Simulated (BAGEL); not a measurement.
# C3H5Cl+ (SMILES [CH2+][CH]CCl) at UHF/3-21G (density fitting with qzvpp-jkfit)

Aim: the energy change on altering one bond length of C3H5Cl+ at UHF/3-21G (density fitting with qzvpp-jkfit), from 2 runs. 

The results are computed with BAGEL 1.2.2.

3 further runs of the same task are left out: 3 that didn't finish. Runs told in other sessions of the task aren't counted.

### Step 1. The structure to begin with

The species is C3H5Cl+ (9 atoms), meant as a doublet with charge +1. SMILES: `[CH2+][CH]CCl`. The shape is that of a GFN2-xTB optimisation. This is one conformer, not always the lowest.

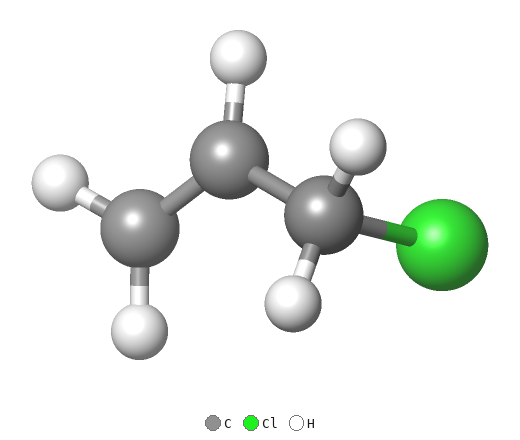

The structure, seen from a chosen angle (carbon grey, chlorine green, hydrogen white).

### Step 2. The energy at UHF/3-21G (density fitting with qzvpp-jkfit)

Input file input.json:

```json
{ "bagel" : [

{
  "title" : "molecule",
  "basis" : "3-21g",
  "df_basis" : "qzvpp-jkfit",
  "angstrom" : true,
  "geometry" : [
    { "atom" : "C", "xyz" : [      -0.144860,       1.262800,      -0.536730 ] },
    { "atom" : "C", "xyz" : [       0.423730,       0.061570,      -0.360630 ] },
    { "atom" : "C", "xyz" : [       0.034030,      -0.889090,       0.737650 ] },
    { "atom" : "Cl", "xyz" : [      -1.183210,      -1.755360,      -0.239120 ] },
    { "atom" : "H", "xyz" : [       0.316850,       2.009470,      -1.171240 ] },
    { "atom" : "H", "xyz" : [      -1.057110,       1.570370,      -0.041010 ] },
    { "atom" : "H", "xyz" : [       1.209020,      -0.292050,      -1.019920 ] },
    { "atom" : "H", "xyz" : [      -0.437200,      -0.407810,       1.594790 ] },
    { "atom" : "H", "xyz" : [       0.838740,      -1.559890,       1.036200 ] }
  ]
},

{
  "title" : "uhf",
  "charge" : 1,
  "nopen" : 1
},

{
  "title" : "print",
  "file" : "orbitals.molden",
  "orbitals" : true
}

]}
```

Run with:

```bash
$ BAGEL_NUM_THREADS=1 BAGEL input.json > input.out
```

Output:

```text
* using 1 threads per process

  ===============================================================
  ===============================================================

  *** Geometry ***

  { "atom" : "C", "xyz" : [     -0.273746,      2.386346,     -1.014273 ] },
  { "atom" : "C", "xyz" : [      0.800734,      0.116350,     -0.681492 ] },
  { "atom" : "C", "xyz" : [      0.064307,     -1.680137,      1.393956 ] },
  { "atom" : "Cl", "xyz" : [     -2.235943,     -3.317150,     -0.451871 ] },
  { "atom" : "H", "xyz" : [      0.598760,      3.797348,     -2.213323 ] },
  { "atom" : "H", "xyz" : [     -1.997648,      2.967569,     -0.077498 ] },
  { "atom" : "H", "xyz" : [      2.284717,     -0.551895,     -1.927369 ] },
  { "atom" : "H", "xyz" : [     -0.826188,     -0.770649,      3.013716 ] },
  { "atom" : "H", "xyz" : [      1.584989,     -2.947765,      1.958134 ] },

  Number of auxiliary basis functions:      443

  Since a DF basis is specified, we compute 2- and 3-index integrals:
    o Being stored without compression. Storage requirement is 0.009 GB

  Number of basis functions:       50
  Number of electrons      :       40

    * METHOD: MOLECULE                             0.12

  *** Open-shell HF ***

  === Nuclear Repulsion ===
   148.8047308632

      * DIIS with orbital gradients will be used.

  === UHF iteration (3-21g) ===
      0       -572.72809762          0.02732205           0.05
      1       -572.79090242          0.01066069           0.05
      2       -572.79853474          0.00477560           0.06
      3       -572.80062501          0.00148916           0.06
      4       -572.80150682          0.00082747           0.06
      5       -572.80198564          0.00040600           0.06
      6       -572.80215286          0.00014145           0.06
      7       -572.80217427          0.00007949           0.06
      8       -572.80218552          0.00004684           0.06
      9       -572.80218898          0.00002767           0.06
     10       -572.80218971          0.00001498           0.06
     11       -572.80218985          0.00000721           0.06
     12       -572.80218989          0.00000413           0.06
     13       -572.80218990          0.00000164           0.06
     14       -572.80218991          0.00000105           0.06
     15       -572.80218991          0.00000053           0.06
     16       -572.80218991          0.00000025           0.06
     17       -572.80218991          0.00000011           0.06
     18       -572.80218991          0.00000006           0.06
     19       -572.80218991          0.00000003           0.06
     20       -572.80218991          0.00000002           0.06
     21       -572.80218991          0.00000001           0.06
     22       -572.80218991          0.00000001           0.06
    * SCF iteration converged.

    * S^2 (UHF) is 0.7638

    * Permanent dipole moment:
           (   -1.253015,    -1.986664,    -0.055325) a.u.

    * METHOD: UHF                                  1.44

    * METHOD: PRINT                                0.00

  ===============================================================
```

It took 1.7 s on 1 thread of Arm Neoverse V2, shared host.

### Step 3. The distorted shape

Input file calc.json:

```json
{ "bagel": [

{
  "title": "molecule",
  "basis": "3-21g",
  "df_basis": "qzvpp-jkfit",
  "angstrom": true,
  "geometry": [
    { "atom": "C", "xyz": [      -1.110476,       2.067730,      -0.894976 ] },
    { "atom": "C", "xyz": [      -0.541886,       0.866500,      -0.718876 ] },
    { "atom": "C", "xyz": [      -0.931586,      -0.084160,       0.379404 ] },
    { "atom": "Cl", "xyz": [      -2.148826,      -0.950430,      -0.597366 ] },
    { "atom": "H", "xyz": [      -0.648766,       2.814400,      -1.529486 ] },
    { "atom": "H", "xyz": [      -2.022726,       2.375300,      -0.399256 ] },
    { "atom": "H", "xyz": [       0.243404,       0.512880,      -1.378166 ] },
    { "atom": "H", "xyz": [      -1.402816,       0.397120,       1.236544 ] },
    { "atom": "H", "xyz": [       0.838740,      -1.559890,       1.036200 ] }
  ]
},

{
  "title": "uhf",
  "charge": 1,
  "nopen": 1
},

{
  "title": "print",
  "file": "orbitals.molden",
  "orbitals": true
}

]}
```

Run with:

```bash
$ BAGEL_NUM_THREADS=1 BAGEL calc.json > calc.out
```

Output:

```text
* using 1 threads per process

  ===============================================================
  ===============================================================

  *** Geometry ***

  { "atom" : "C", "xyz" : [     -2.098496,      3.907443,     -1.691260 ] },
  { "atom" : "C", "xyz" : [     -1.024016,      1.637448,     -1.358479 ] },
  { "atom" : "C", "xyz" : [     -1.760442,     -0.159039,      0.716970 ] },
  { "atom" : "Cl", "xyz" : [     -4.060693,     -1.796052,     -1.128858 ] },
  { "atom" : "H", "xyz" : [     -1.225990,      5.318445,     -2.890310 ] },
  { "atom" : "H", "xyz" : [     -3.822398,      4.488666,     -0.754484 ] },
  { "atom" : "H", "xyz" : [      0.459967,      0.969203,     -2.604356 ] },
  { "atom" : "H", "xyz" : [     -2.650938,      0.750448,      2.336730 ] },
  { "atom" : "H", "xyz" : [      1.584989,     -2.947765,      1.958134 ] },

  Number of auxiliary basis functions:      443

  Since a DF basis is specified, we compute 2- and 3-index integrals:
    o Being stored without compression. Storage requirement is 0.009 GB

  Number of basis functions:       50
  Number of electrons      :       40

    * METHOD: MOLECULE                             0.12

  *** Open-shell HF ***

  === Nuclear Repulsion ===
   145.1016493324

      * DIIS with orbital gradients will be used.

  === UHF iteration (3-21g) ===
      0       -572.44956446          0.03771211           0.05
      1       -572.54529022          0.02293515           0.05
      2       -572.57528488          0.01655122           0.05
      3       -572.59368018          0.00366256           0.04
      4       -572.60102397          0.00166347           0.05
      5       -572.60246249          0.00082079           0.05
      6       -572.60296169          0.00036064           0.05
      7       -572.60306894          0.00025734           0.05
      8       -572.60315457          0.00017644           0.05
      9       -572.60323200          0.00008400           0.05
     10       -572.60326531          0.00005058           0.05
     11       -572.60328336          0.00003626           0.05
     12       -572.60329617          0.00003194           0.05
     13       -572.60331426          0.00002856           0.05
     14       -572.60333008          0.00002636           0.05
     15       -572.60335482          0.00002586           0.05
     16       -572.60336192          0.00002380           0.05
     17       -572.60338195          0.00002296           0.05
     18       -572.60339205          0.00001610           0.05
     19       -572.60340322          0.00001633           0.05
     20       -572.60340634          0.00001259           0.05
     21       -572.60340734          0.00001322           0.05
     22       -572.60340622          0.00001304           0.05
     23       -572.60340962          0.00001336           0.05
     24       -572.60340123          0.00001277           0.05
     25       -572.60339727          0.00001260           0.05
     26       -572.60339864          0.00001309           0.05
     27       -572.60340054          0.00001260           0.05
     28       -572.60340345          0.00001200           0.05
     29       -572.60340694          0.00001217           0.05
     30       -572.60340398          0.00001400           0.05
     31       -572.60340530          0.00001364           0.05
     32       -572.60340749          0.00001109           0.05
     33       -572.60340642          0.00001104           0.04
     34       -572.60341067          0.00001158           0.05
     35       -572.60340542          0.00001059           0.05
     36       -572.60339846          0.00000958           0.05
     37       -572.60339804          0.00000894           0.05
     38       -572.60339835          0.00000503           0.05
     39       -572.60339764          0.00000556           0.05
     40       -572.60339768          0.00000113           0.05
     41       -572.60339763          0.00000082           0.06
     42       -572.60339763          0.00000090           0.06
     43       -572.60339763          0.00000068           0.06
     44       -572.60339763          0.00000065           0.06
     45       -572.60339762          0.00000057           0.06
     46       -572.60339762          0.00000039           0.06
     47       -572.60339762          0.00000033           0.06
     48       -572.60339762          0.00000025           0.06
     49       -572.60339762          0.00000020           0.06
     50       -572.60339762          0.00000015           0.06
     51       -572.60339762          0.00000014           0.06
     52       -572.60339762          0.00000012           0.06
     53       -572.60339763          0.00000010           0.06
     54       -572.60339763          0.00000010           0.06
     55       -572.60339763          0.00000009           0.06
     56       -572.60339763          0.00000009           0.06
     57       -572.60339763          0.00000009           0.06
     58       -572.60339763          0.00000009           0.06
     59       -572.60339763          0.00000009           0.06
     60       -572.60339763          0.00000009           0.06
     61       -572.60339763          0.00000009           0.06
     62       -572.60339763          0.00000008           0.05
     63       -572.60339763          0.00000007           0.05
     64       -572.60339763          0.00000004           0.05
     65       -572.60339763          0.00000004           0.05
     66       -572.60339763          0.00000004           0.05
     67       -572.60339763          0.00000003           0.05
     68       -572.60339763          0.00000002           0.05
     69       -572.60339763          0.00000002           0.05
     70       -572.60339763          0.00000002           0.05
     71       -572.60339763          0.00000002           0.05
     72       -572.60339763          0.00000002           0.05
     73       -572.60339763          0.00000002           0.05
     74       -572.60339763          0.00000001           0.05
     75       -572.60339763          0.00000002           0.05
     76       -572.60339763          0.00000001           0.05
     77       -572.60339763          0.00000001           0.05
     78       -572.60339763          0.00000001           0.05
     79       -572.60339763          0.00000001           0.05
     80       -572.60339763          0.00000001           0.06
     81       -572.60339763          0.00000001           0.05
     82       -572.60339763          0.00000001           0.05
     83       -572.60339763          0.00000001           0.05
     84       -572.60339763          0.00000001           0.05
    * SCF iteration converged.

    * S^2 (UHF) is 0.7796

    * Permanent dipole moment:
           (   -0.745535,    -0.471629,    -0.930491) a.u.

    * METHOD: UHF                                  4.31

    * METHOD: PRINT                                0.00

  ===============================================================
```

Wall time 4.8 s (1 thread of Arm Neoverse V2, shared host).

### Step 4. What came out

At UHF/3-21G (density fitting with qzvpp-jkfit):

| quantity | value |
| --- | --- |
| first shape: total energy | -572.80219 Eh |
| first shape: ⟨S²⟩ | 0.764 |
| distorted shape: total energy | -572.60340 Eh |
| distorted shape: ⟨S²⟩ | 0.780 |
| energy change with the C3–H9 bond stretched from 1.089 to 2.397 Å | 5.409 eV |

What this shows: With the C3–H9 bond stretched from 1.089 to 2.397 Å the energy rises by 5.41 eV (522 kJ/mol). The first shape isn't relaxed at this level, so the change isn't measured from a minimum.
